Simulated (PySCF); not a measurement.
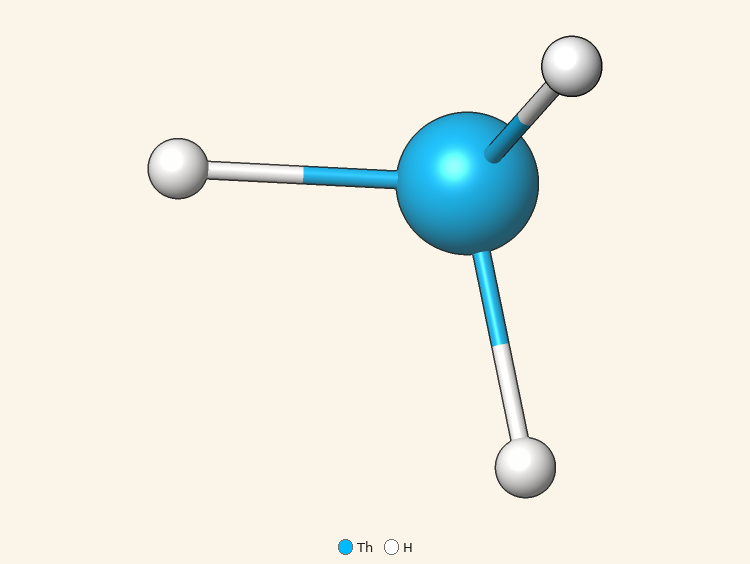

The species has charge +1 and is a spin singlet. Computed geometry: PBE0/RSC97/def2-TZVP with core potentials optimisation. Level of theory: RKS-based PBE0, Th Stuttgart RSC 1997 with ECP60, H def2-TZVP; scalar-relativistic core potentials; density fitting (PySCF 2.14.0).

> What is the mean static polarisability?

48.9 bohr³.

> Give the harmonic zero-point energy at this level.

38.6 kJ/mol.

> Estimate the HOMO energy (Kohn–Sham orbital).

−13.36 eV.

> Estimate the HOMO–LUMO gap.

5.57 eV.

The search tried a few shapes and spins; others may lie lower.

Timing: the PySCF run behind this (4 atoms in its input) needed 15 s of wall time on 4 threads (processor not recorded).
